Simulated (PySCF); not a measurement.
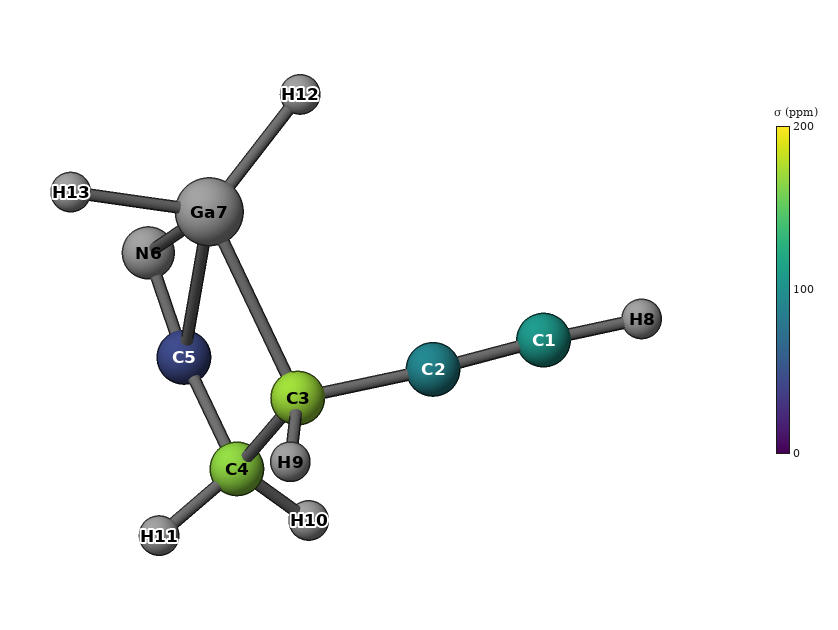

Atoms are coloured by their isotropic NMR shieldings (C only, the others grey). The geometry was computed by an optimisation with GFN2-xTB. No frequency run is at hand to confirm it as a minimum. Method: GIAO PBE0/pcSseg-1 NMR shielding, non-relativistic, gas phase (PySCF 2.14.0).

List the isotropic NMR shieldings of the C atoms.

```tsv
atom	σ (ppm)
C1	106.8
C2	91.2
C3	170.7
C4	166.9
C5	45.2
```

The geometry is semi-empirical. Around Ga such bond lengths and angles can be off by a tenth of an ångström or more and by several degrees, and values that hang on the shape move with them.

Cost: the PBE0/pcSseg-1 NMR shielding run behind this (13 atoms in its input) needed 49 s of wall time on one thread of Arm Neoverse N1, with a peak memory of 0.74 GiB. The host was shared with other jobs.
